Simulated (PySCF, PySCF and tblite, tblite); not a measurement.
**3,3-dimethyl-1-butanol (C₆H₁₄O): a path driven as rotation about a bond, and NMR exchange**

Aim: the barrier and rate of rotation about a bond in 3,3-dimethyl-1-butanol (C₆H₁₄O) (`CC(C)(C)CCO`), and what it does to NMR lines.

Computed with tblite 0.8.0 (tight binding) and PySCF 2.14.0 (DFT, with response routines of our own); each step states its level. Atoms count from 0 throughout.

### 1 The molecule as given

21 atoms, charge 0, multiplicity 1; geometry from: force field or distance geometry start.

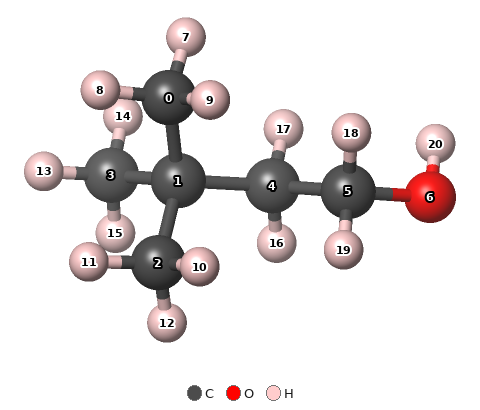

The starting geometry (carbon dark grey, oxygen red, hydrogen pink), atoms numbered.

### 2 GFN2-xTB relaxation, start minimum

What the job is given:

```
{"job": {"xc": "GFN2-xTB", "basis": "xTB", "kind": "relax"}, "charge": 0, "multiplicity": 1}
C     -0.705400     0.419200     1.530700
C     -0.613400    -0.023000     0.055300
C     -0.789000    -1.554900    -0.009200
C     -1.738900     0.655300    -0.745200
C      0.745200     0.397400    -0.545800
C      1.989100    -0.174200     0.112400
O      3.154600     0.293200    -0.572500
H     -0.533100     1.504100     1.632200
H     -1.704600     0.206100     1.939100
H      0.007200    -0.096500     2.172300
H     -0.077600    -2.084800     0.612200
H     -1.801400    -1.844800     0.333000
H     -0.688400    -1.910200    -1.030900
H     -2.719400     0.378000    -0.342400
H     -1.655300     1.748300    -0.697100
H     -1.713600     0.347300    -1.777600
H      0.770100     0.126400    -1.613400
H      0.821500     1.489800    -0.546000
H      2.075300     0.137000     1.167200
H      2.011100    -1.264000     0.077700
H      3.157000     1.267100    -0.504800
```

Command:

```sh
$ OMP_NUM_THREADS=1 python ens_run.py task.json out
```

This one command runs the whole study; its stages follow in the order run.

The program printed:

```text
step      E/eV     max force
  0    -654.51104    0.722
  1    -654.54405    0.267
  2    -654.55289    0.243
  3    -654.56288    0.221
  4    -654.56898    0.197
  5    -654.57318    0.115
  6    -654.57507    0.102
  7    -654.57616    0.065
  8    -654.57680    0.060
  9    -654.57716    0.039
 10    -654.57739    0.036
 11    -654.57758    0.033
 12    -654.57776    0.034
 13    -654.57791    0.026
 14    -654.57802    0.025
 15    -654.57812    0.023
 16    -654.57821    0.020
 17    -654.57827    0.016
 18    -654.57832    0.015
 19    -654.57836    0.014
 20    -654.57840    0.015
 21    -654.57844    0.013
 22    -654.57847    0.012
 23    -654.57850    0.014
 24    -654.57854    0.015
 25    -654.57858    0.013
 26    -654.57861    0.012
 27    -654.57864    0.017
 28    -654.57867    0.017
 29    -654.57869    0.012
 30    -654.57871    0.010
 31    -654.57873    0.010
 32    -654.57875    0.012
 33    -654.57877    0.014
 34    -654.57879    0.011
 35    -654.57881    0.009
 36    -654.57882    0.009
 37    -654.57884    0.011
 38    -654.57886    0.010
 39    -654.57887    0.007
 40    -654.57888    0.008
 41    -654.57890    0.011
 42    -654.57892    0.014
 43    -654.57894    0.013
 44    -654.57896    0.009
 45    -654.57898    0.009
 46    -654.57899    0.010
 47    -654.57901    0.009
 48    -654.57901    0.005
 49    -654.57902    0.004
 50    -654.57902    0.004
 51    -654.57902    0.005
 52    -654.57903    0.005
 53    -654.57903    0.005
 54    -654.57903    0.004
 55    -654.57904    0.008
 56    -654.57905    0.009
 57    -654.57905    0.006
 58    -654.57906    0.005
 59    -654.57906    0.005
 60    -654.57907    0.005
 61    -654.57907    0.004
 62    -654.57907    0.003
```

Gain 0.068 eV; displacement 0.04 Å root mean square.

### 3 Relaxed scan, rotation

What the job is given:

```
{"job": {"xc": "GFN2-xTB", "basis": "xTB", "coordinate": [["t", [0, 1, 4, 5], 0.1111111111111111], ["t", [0, 1, 4, 16], 0.1111111111111111], ["t", [0, 1, 4, 17], 0.1111111111111111], ["t", [2, 1, 4, 5], 0.1111111111111111], ["t", [2, 1, 4, 16], 0.1111111111111111], ["t", [2, 1, 4, 17], 0.1111111111111111], ["t", [3, 1, 4, 5], 0.1111111111111111], ["t", [3, 1, 4, 16], 0.1111111111111111], ["t", [3, 1, 4, 17], 0.1111111111111111]], "kind": "drive"}, "charge": 0, "multiplicity": 1}
C     -0.719761     0.422728     1.533539
C     -0.611949    -0.022803     0.073051
C     -0.780113    -1.541420    -0.011011
C     -1.733414     0.643890    -0.732102
C      0.729240     0.417358    -0.539475
C      1.986240    -0.158515     0.115422
O      3.158296     0.246888    -0.556802
H     -0.546542     1.492937     1.624159
H     -1.714292     0.205523     1.917015
H      0.001863    -0.099435     2.156245
H     -0.062080    -2.050956     0.625881
H     -1.778960    -1.824172     0.314249
H     -0.643001    -1.886508    -1.033106
H     -2.706282     0.360945    -0.336691
H     -1.649120     1.727595    -0.686370
H     -1.688131     0.340759    -1.775730
H      0.745487     0.132887    -1.594630
H      0.789513     1.510013    -0.493337
H      2.040159     0.137017     1.172340
H      1.992158    -1.247854     0.055885
H      3.181768     1.210066    -0.581380
```

The program printed:

```text
point  coordinate     E/eV
  0    -34.100     -654.56468
  1    -48.900     -654.52157
  2    -63.900     -654.46084
  3    -79.400     -654.43107
  4    -94.800     -654.45776
  5   -109.900     -654.51798
  6   -124.600     -654.56375
  7   -139.400     -654.57670
```

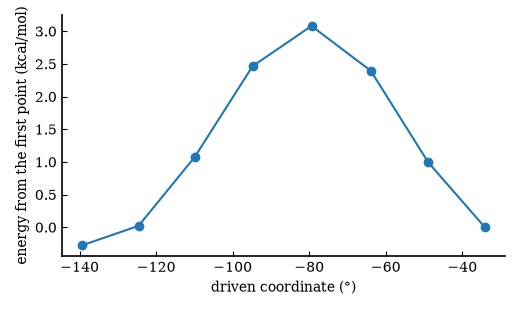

Energy along the scan.

### 4 Nudged elastic band, leg 1

Changed since step 3:

```diff
@@ -1,2 +1,2 @@
-{"job": {"xc": "GFN2-xTB", "basis": "xTB", "coordinate": [["t", [0, 1, 4, 5], 0.1111111111111111], ["t", [0, 1, 4, 16], 0.1111111111111111], ["t", [0, 1, 4, 17], 0.1111111111111111], ["t", [2, 1, 4, 5], 0.1111111111111111], ["t", [2, 1, 4, 16], 0.1111111111111111], ["t", [2, 1, 4, 17], 0.1111111111111111], ["t", [3, 1, 4, 5], 0.1111111111111111], ["t", [3, 1, 4, 16], 0.1111111111111111], ["t", [3, 1, 4, 17], 0.1111111111111111]], "kind": "drive"}, "charge": 0, "multiplicity": 1}
+{"job": {"xc": "GFN2-xTB", "basis": "xTB", "kind": "neb"}, "charge": 0, "multiplicity": 1}
 C     -0.719761     0.422728     1.533539
```

The program printed:

```text
image   E - E0 / eV
  0       0.0000
  1       0.0308
  2       0.1116
  3       0.1486
  4       0.0840
  5       0.0133
  6       0.0000
```

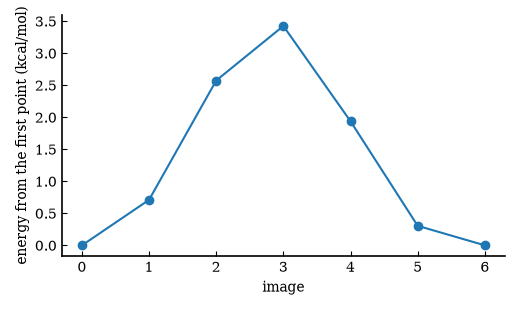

Energy along the band.

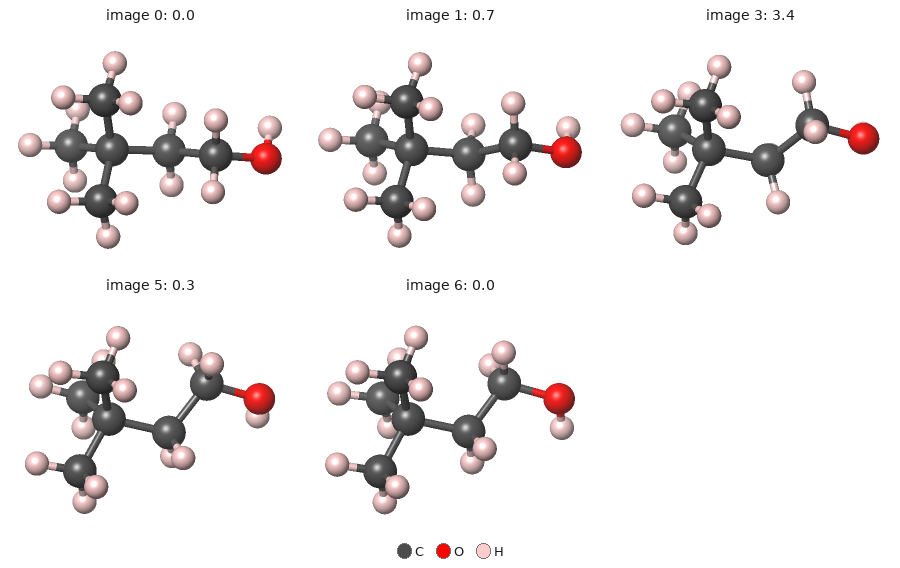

Images along the band, with energies in kcal/mol.

### 5 Saddle search, leg 1

What the job is given:

```
{"job": {"xc": "GFN2-xTB", "basis": "xTB", "kind": "saddle"}, "charge": 0, "multiplicity": 1}
C     -0.594079     0.038311     1.503194
C     -0.590880    -0.159935    -0.015462
C     -1.090546    -1.577377    -0.316077
C     -1.566779     0.847323    -0.636122
C      0.815296     0.014903    -0.652262
C      1.959021     0.421831     0.281572
O      3.175131     0.560161    -0.419662
H     -0.303271     1.050326     1.775151
H     -1.596434    -0.137060     1.890011
H      0.080582    -0.659014     1.988055
H     -0.413608    -2.317038     0.107648
H     -2.080590    -1.732964     0.106867
H     -1.150136    -1.737123    -1.390162
H     -2.566147     0.708997    -0.228985
H     -1.255576     1.868072    -0.424546
H     -1.620825     0.720399    -1.715959
H      1.109866    -0.919979    -1.134582
H      0.757531     0.772863    -1.438928
H      1.719691     1.360463     0.797781
H      2.151869    -0.350859     1.028859
H      3.059882     1.227700    -1.106391
```

The program printed:

```text
step      E/eV     max force
  0    -654.43049   0.0554
  1    -654.43247   0.0398
  2    -654.43258   0.0022
lowest wavenumbers (cm-1): -113.0 100.8 214.1 228.6 278.9 285.9
```

Point group C1; 1 imaginary mode, 113i cm⁻¹, carried by C5, C4, H17, H16. Steps downhill from it reached both ends.

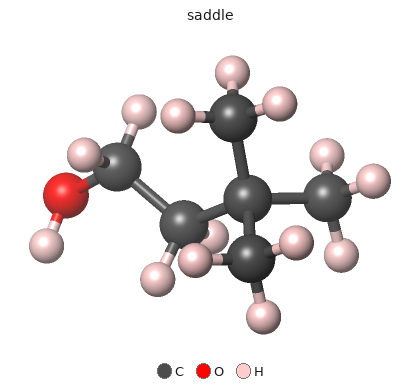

The saddle point.

### 6 Shieldings, start: PBE0/pcSseg-1

What the job is given:

```
{"job": {"kind": "nmr", "xc": "PBE0", "basis": "pcSseg-1", "pop": false}, "charge": 0, "multiplicity": 1}
C     -0.719761     0.422728     1.533539
C     -0.611949    -0.022803     0.073051
C     -0.780113    -1.541420    -0.011011
C     -1.733414     0.643890    -0.732102
C      0.729240     0.417358    -0.539475
C      1.986240    -0.158515     0.115422
O      3.158296     0.246888    -0.556802
H     -0.546542     1.492937     1.624159
H     -1.714292     0.205523     1.917015
H      0.001863    -0.099435     2.156245
H     -0.062080    -2.050956     0.625881
H     -1.778960    -1.824172     0.314249
H     -0.643001    -1.886508    -1.033106
H     -2.706282     0.360945    -0.336691
H     -1.649120     1.727595    -0.686370
H     -1.688131     0.340759    -1.775730
H      0.745487     0.132887    -1.594630
H      0.789513     1.510013    -0.493337
H      2.040159     0.137017     1.172340
H      1.992158    -1.247854     0.055885
H      3.181768     1.210066    -0.581380
```

The program printed:

```text
coarse grid: 16288 points
cycle   1  E = -311.7178893785  dE =  5.774e-01  |g| = 7.033e-01  |ddm| = 3.735e+00
cycle   2  E = -311.6633395543  dE =  5.455e-02  |g| = 9.030e-01  |ddm| = 1.336e+00
cycle   3  E = -311.8219612302  dE = -1.586e-01  |g| = 7.845e-02  |ddm| = 8.015e-01
cycle   4  E = -311.8229545218  dE = -9.933e-04  |g| = 3.263e-02  |ddm| = 7.608e-02
cycle   5  E = -311.8231884252  dE = -2.339e-04  |g| = 5.322e-03  |ddm| = 3.308e-02
cycle   6  E = -311.8231936155  dE = -5.190e-06  |g| = 2.397e-03  |ddm| = 7.009e-03
final grid: 153664 points
cycle   7  E = -311.8784523605  dE = -7.932e-05  |g| = 1.313e-02  |ddm| = 4.678e-02
cycle   8  E = -311.8784215265  dE =  3.083e-05  |g| = 1.766e-02  |ddm| = 2.811e-02
cycle   9  E = -311.8784935562  dE = -7.203e-05  |g| = 1.388e-03  |ddm| = 1.666e-02
cycle  10  E = -311.8784939142  dE = -3.581e-07  |g| = 3.280e-04  |ddm| = 1.333e-03
cycle  11  E = -311.8784939341  dE = -1.987e-08  |g| = 7.432e-05  |ddm| = 3.324e-04
cycle  12  E = -311.8784939351  dE = -9.719e-10  |g| = 3.236e-05  |ddm| = 8.344e-05
cycle  13  E = -311.8784939353  dE = -2.187e-10  |g| = 2.330e-06  |ddm| = 2.328e-05
converged SCF energy = -311.8784939353

GIAO shielding tensors (ppm)
atom      isotropic    diamagn.    paramagn.     s11        s22        s33       span
  0 C      157.145     248.705     -91.560    138.446    147.145    185.845     47.400
  1 C      155.634     244.645     -89.010    153.445    154.674    158.784      5.338
  2 C      157.449     248.521     -91.072    139.740    146.802    185.805     46.066
  3 C      151.153     248.047     -96.894    129.833    136.658    186.968     57.135
  4 C      134.055     249.859    -115.804    111.032    125.919    165.213     54.181
  5 C      122.328     245.778    -123.449     92.077    110.066    164.842     72.764
  6 O      297.835     386.037     -88.201    254.916    293.155    345.435     90.519
  7 H       30.934      32.098      -1.164     27.438     28.273     37.091      9.653
  8 H       30.801      31.771      -0.969     27.166     28.443     36.796      9.631
  9 H       30.634      32.194      -1.559     26.335     29.386     36.182      9.847
 10 H       30.647      32.126      -1.480     26.339     29.363     36.238      9.899
 11 H       30.797      31.727      -0.930     27.093     28.478     36.821      9.728
 12 H       30.823      31.879      -1.056     27.313     28.122     37.035      9.721
 13 H       30.821      31.528      -0.707     27.277     28.152     37.035      9.758
 14 H       30.721      31.588      -0.867     27.163     28.338     36.661      9.497
 15 H       30.660      31.495      -0.835     27.136     28.241     36.604      9.468
 16 H       30.056      33.530      -3.474     26.709     29.975     33.483      6.774
 17 H       30.587      34.410      -3.823     27.209     30.498     34.054      6.845
 18 H       27.632      31.464      -3.832     21.543     29.701     31.652     10.110
 19 H       27.849      30.710      -2.861     22.300     29.778     31.469      9.169
 20 H       31.994      31.432       0.563     23.109     30.117     42.757     19.649
```

It took 82 s on 1 thread of AMD EPYC, shared host; peak memory 0.87 GiB.

Key values: HOMO -7.56 eV, LUMO 1.25 eV; dipole 1.73 D.

### 7 Shieldings, saddle of leg 1: PBE0/pcSseg-1

What the job is given:

```
{"job": {"kind": "nmr", "xc": "PBE0", "basis": "pcSseg-1", "pop": false}, "charge": 0, "multiplicity": 1}
C     -0.601042     0.045522     1.503239
C     -0.592168    -0.154779    -0.015249
C     -1.068049    -1.580724    -0.313731
C     -1.582361     0.837455    -0.635726
C      0.806414     0.056080    -0.655330
C      1.959309     0.417886     0.284405
O      3.182126     0.505494    -0.413402
H     -0.299338     1.054122     1.771907
H     -1.608237    -0.115240     1.882339
H      0.060194    -0.659876     1.998325
H     -0.384928    -2.308167     0.118858
H     -2.057255    -1.749182     0.106637
H     -1.121110    -1.751491    -1.386865
H     -2.578353     0.690420    -0.223616
H     -1.277573     1.861529    -0.430231
H     -1.638082     0.702135    -1.713876
H      1.102099    -0.854088    -1.181509
H      0.736664     0.848541    -1.406752
H      1.756196     1.365086     0.802773
H      2.118589    -0.361867     1.030390
H      3.086906     1.151143    -1.122586
```

The program printed:

```text
coarse grid: 16288 points
cycle   1  E = -311.7109580187  dE =  5.721e-01  |g| = 7.025e-01  |ddm| = 3.745e+00
cycle   2  E = -311.6565420891  dE =  5.442e-02  |g| = 9.025e-01  |ddm| = 1.355e+00
cycle   3  E = -311.8146235252  dE = -1.581e-01  |g| = 7.981e-02  |ddm| = 8.196e-01
cycle   4  E = -311.8156622399  dE = -1.039e-03  |g| = 3.263e-02  |ddm| = 7.681e-02
cycle   5  E = -311.8158972520  dE = -2.350e-04  |g| = 5.198e-03  |ddm| = 3.263e-02
cycle   6  E = -311.8159021625  dE = -4.911e-06  |g| = 2.373e-03  |ddm| = 6.924e-03
final grid: 153664 points
cycle   7  E = -311.8712075737  dE = -7.093e-05  |g| = 1.289e-02  |ddm| = 4.387e-02
cycle   8  E = -311.8711781875  dE =  2.939e-05  |g| = 1.734e-02  |ddm| = 2.715e-02
cycle   9  E = -311.8712469855  dE = -6.880e-05  |g| = 1.377e-03  |ddm| = 1.605e-02
cycle  10  E = -311.8712473419  dE = -3.564e-07  |g| = 3.013e-04  |ddm| = 1.295e-03
cycle  11  E = -311.8712473588  dE = -1.689e-08  |g| = 6.993e-05  |ddm| = 3.086e-04
cycle  12  E = -311.8712473596  dE = -8.642e-10  |g| = 3.119e-05  |ddm| = 7.939e-05
converged SCF energy = -311.8712473596

GIAO shielding tensors (ppm)
atom      isotropic    diamagn.    paramagn.     s11        s22        s33       span
  0 C      160.122     248.500     -88.378    146.312    148.523    185.531     39.219
  1 C      158.346     244.375     -86.029    153.088    156.959    164.992     11.904
  2 C      150.476     248.170     -97.695    124.762    143.628    183.037     58.276
  3 C      150.186     248.438     -98.253    124.435    143.038    183.084     58.649
  4 C      138.004     248.751    -110.747    112.264    126.842    174.907     62.643
  5 C      122.628     245.574    -122.946     89.435    107.172    171.277     81.842
  6 O      293.540     386.262     -92.721    251.764    291.225    337.632     85.867
  7 H       30.763      32.280      -1.517     26.733     29.183     36.374      9.641
  8 H       31.069      31.773      -0.704     27.362     28.808     37.036      9.674
  9 H       30.753      32.210      -1.457     26.707     29.128     36.423      9.716
 10 H       30.510      31.657      -1.148     26.892     28.405     36.232      9.341
 11 H       30.971      31.565      -0.594     27.224     28.469     37.219      9.994
 12 H       30.600      31.677      -1.077     27.239     28.166     36.395      9.155
 13 H       30.960      31.669      -0.708     27.215     28.485     37.180      9.966
 14 H       30.609      31.938      -1.330     27.061     28.465     36.300      9.239
 15 H       30.627      31.837      -1.209     27.336     28.148     36.398      9.062
 16 H       29.925      33.309      -3.384     25.561     30.880     33.332      7.771
 17 H       30.491      34.269      -3.778     26.066     31.370     34.037      7.970
 18 H       27.712      31.411      -3.699     21.813     29.810     31.513      9.700
 19 H       27.944      30.692      -2.748     22.540     29.958     31.333      8.793
 20 H       32.040      31.459       0.580     23.192     30.231     42.696     19.503
```

Wall time 73 s (1 thread of AMD EPYC, shared host); peak memory 0.87 GiB.

Key values: HOMO -7.58 eV, LUMO 1.21 eV; dipole 1.71 D.

### 8 The path in numbers

What the job is given:

```
{"job": {"smiles": "CC(C)(C)CCO", "charge": 0, "mult": 1, "motion": "rotation", "what": "single bond", "atoms": [1, 4], "drives": [{"terms": [["t", [0, 1, 4, 5], 0.1111111111111111], ["t", [0, 1, 4, 16], 0.1111111111111111], ["t", [0, 1, 4, 17], 0.1111111111111111], ["t", [2, 1, 4, 5], 0.1111111111111111], ["t", [2, 1, 4, 16], 0.1111111111111111], ["t", [2, 1, 4, 17], 0.1111111111111111], ["t", [3, 1, 4, 5], 0.1111111111111111], ["t", [3, 1, 4, 16], 0.1111111111111111], ["t", [3, 1, 4, 17], 0.1111111111111111]], "by": -120, "n": 8}], "study": "path", "level": {"kind": "nmr", "xc": "PBE0", "basis": "pcSseg-1"}, "fields": [90, 600, 800], "first": 5, "seed": 619, "kind": "path"}, "charge": 0, "multiplicity": 1}
C     -0.719761     0.422728     1.533539
C     -0.611949    -0.022803     0.073051
C     -0.780113    -1.541420    -0.011011
C     -1.733414     0.643890    -0.732102
C      0.729240     0.417358    -0.539475
C      1.986240    -0.158515     0.115422
O      3.158296     0.246888    -0.556802
H     -0.546542     1.492937     1.624159
H     -1.714292     0.205523     1.917015
H      0.001863    -0.099435     2.156245
H     -0.062080    -2.050956     0.625881
H     -1.778960    -1.824172     0.314249
H     -0.643001    -1.886508    -1.033106
H     -2.706282     0.360945    -0.336691
H     -1.649120     1.727595    -0.686370
H     -1.688131     0.340759    -1.775730
H      0.745487     0.132887    -1.594630
H      0.789513     1.510013    -0.493337
H      2.040159     0.137017     1.172340
H      1.992158    -1.247854     0.055885
H      3.181768     1.210066    -0.581380
```

The program printed:

```text
stationary points (kcal/mol above the start)
  n  kind          group   xTB      DFT    lowest mode
  0  minimum      C1       0.00     0.00      53.2
  1  saddle       C1       3.38     4.63    -113.0
  2  minimum      C1       0.00     0.00      54.4

GFN2-xTB energies: T/K, barrier G, reaction G (kcal/mol), k forward, k back (1/s)
 150.00     3.80     0.00   8.99e+06      9e+06
 200.00     3.95     0.00   2.02e+08   2.03e+08
 250.00     4.11     0.00   1.33e+09   1.34e+09
 298.15     4.28     0.00   4.56e+09   4.57e+09
 350.00     4.46     0.00   1.19e+10   1.19e+10
 400.00     4.66     0.00   2.38e+10   2.39e+10
 500.00     5.06     0.00   6.42e+10   6.43e+10

PBE0/pcSseg-1 + D3(BJ) energies: T/K, barrier G, reaction G (kcal/mol), k forward, k back (1/s)
 150.00     5.05    -0.00   1.37e+05   1.37e+05
 200.00     5.20    -0.00   8.77e+06   8.77e+06
 250.00     5.36     0.00   1.08e+08   1.08e+08
 298.15     5.52     0.00   5.56e+08   5.56e+08
 350.00     5.71     0.00   1.98e+09   1.98e+09
 400.00     5.90     0.00   4.96e+09   4.96e+09
 500.00     6.30     0.00   1.83e+10   1.83e+10
```

Barriers by level (kcal/mol; entropies in cal/(mol K)). Zero-point and thermal terms come from xTB in every row. ΔG‡ leaves symmetry out; the rate counts one path; effective ΔG‡, where given, is the barrier that would give that rate by Eyring's equation alone:

```tsv
level	ΔE‡	with zero-point	ΔH‡	ΔS‡	ΔG‡ (298 K)	ΔE of reaction	k at 298 K (1/s)	effective ΔG‡
GFN2-xTB	3.38	3.55	2.90	-4.6	4.28	0.00	4.6e+09	4.28
PBE0/pcSseg-1 + D3(BJ)	4.63	4.80	4.15	-4.6	5.52	0.00	5.6e+08	5.52
```

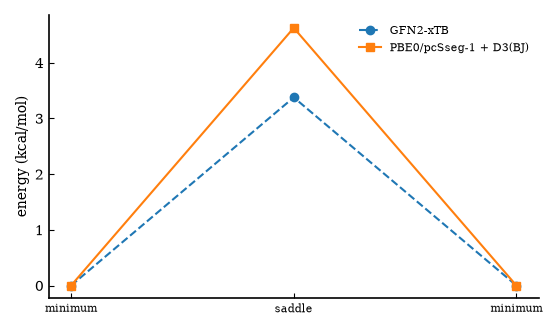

The xTB stationary points, at both levels.

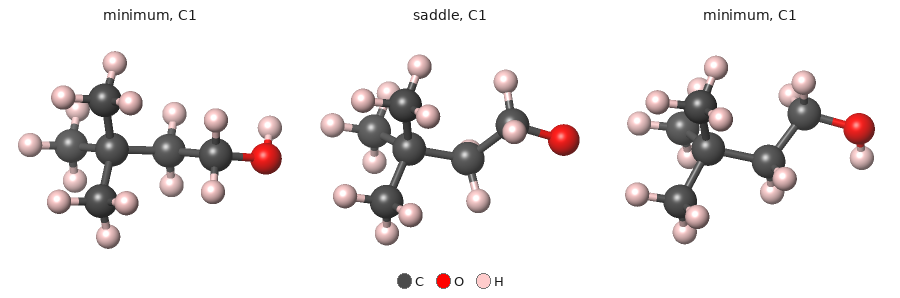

The stationary points in order.

Sites that the driver pairs across this motion, and where their lines would merge (no couplings; faster rotations or exchange between molecules can average them sooner):

```tsv
nucleus	sites: shielding (ppm)	proton frequency (MHz)	spread (Hz)	coalescence (K)	lines at 298 K
13C	C0: 157.1; C2: 157.4; C3: 151.2	90	142	109	1
13C	C0: 157.1; C2: 157.4; C3: 151.2	600	950	119	1
13C	C0: 157.1; C2: 157.4; C3: 151.2	800	1267	121	1
1H	H7, H8, H9: 30.79; H10, H11, H12: 30.76; H13, H14, H15: 30.73	90	5	93	1
1H	H7, H8, H9: 30.79; H10, H11, H12: 30.76; H13, H14, H15: 30.73	600	34	101	1
1H	H7, H8, H9: 30.79; H10, H11, H12: 30.76; H13, H14, H15: 30.73	800	45	103	1
```

### 9 Summary of results

| quantity | value |
| --- | --- |
| barrier (PBE0/pcSseg-1 + D3(BJ)) | ΔE‡ 4.6, ΔG‡(298 K) 5.5 kcal/mol |
| barrier (GFN2-xTB) | ΔE‡ 3.4 kcal/mol |
| rate at 298 K | 5.6e+08 s⁻¹ |
| end of the path | the start, renumbered or mirrored |
| coalescence of 13C C0 | 121 K at 800 MHz |

What this shows: The barrier is 4.6 kcal/mol at the DFT level (xTB: 3.4); with thermal terms and the count of paths the DFT value gives a rate of 5.6e+08 s⁻¹ at 298 K. An error of 1.4 kcal/mol changes that rate tenfold. The 13C lines of C0 and its partners, 1267 Hz apart at 800 MHz, merge at 121 K, so by this path alone the exchange at 298 K is fast for them; other paths were not followed.
